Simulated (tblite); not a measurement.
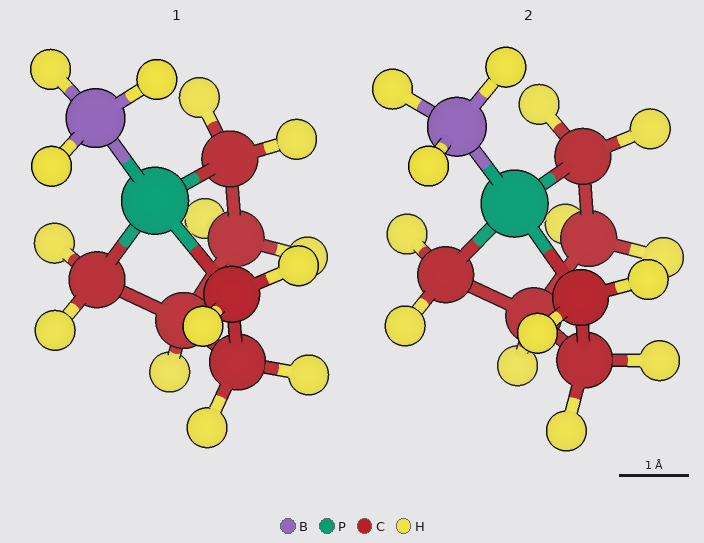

Two geometries of C6H14BP, drawn at one scale. One is the start of a relaxation, the other its converged end. A ball-and-stick model, seen from a free direction.

The calculation used GFN2-xTB geometry optimisation, gas phase in tblite. 

Which geometry has the lower energy?

Structure 1 is the relaxed one. After 65 geometry steps the energy has fallen by 84.1 kJ/mol. The atom that moves furthest after the best rigid fit is an H atom (0.38 Å). By element the largest moves are H 0.38 Å, B 0.23 Å, P 0.12 Å, C 0.09 Å. Some distances before and after: B–P 1.799 → 1.922 Å, C–P 1.796 → 1.849 Å, C–C 1.492 → 1.534 Å, C–H 1.130 → 1.091 Å. Among the angles between lasting bonds that change: C–P–C 105.5° → 96.4°, P–B–H 113.5° → 104.5°, P–B–H 112.6° → 104.6°. Cost: 0.51 s on 1 thread of Arm Neoverse V1, with other jobs on the host.
